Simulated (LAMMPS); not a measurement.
# Quenching a melt: amorphous silicon

127 atoms are held at 2500 K as a melt and then, over the shaded 220 ps, cooled to 300 K at 10 K/ps at fixed volume, with the modified Tersoff potential of Kumagai and co-workers (2007) in LAMMPS; the cell has 2.26 g/cm³. Dots are single snapshots, and so few atoms make the temperature jump about.

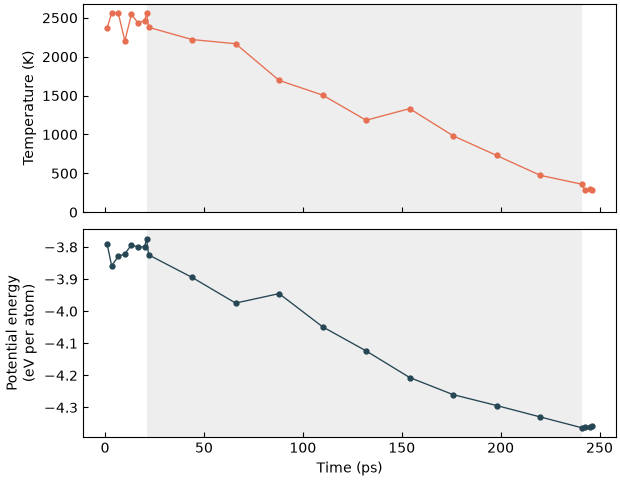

From the melt to the end the potential energy falls by 0.56 eV per atom. Atoms that swing about fixed places lose 3/2 k_B of it for each kelvin, 0.28 eV from the mean 2461 K of the melt to 290 K; the other 0.28 eV goes with the change of structure, and with the wider swings of a melt. 10 K/ps is 1 × 10¹³ K/s, far faster than bulk samples can be quenched.

Unless a measurement is named, the values are calculated.

Cost of the run (LAMMPS, preparing the cell, Si, 127 atoms): 2.3 min of wall time on 1 thread of Arm Neoverse V1, shared host.
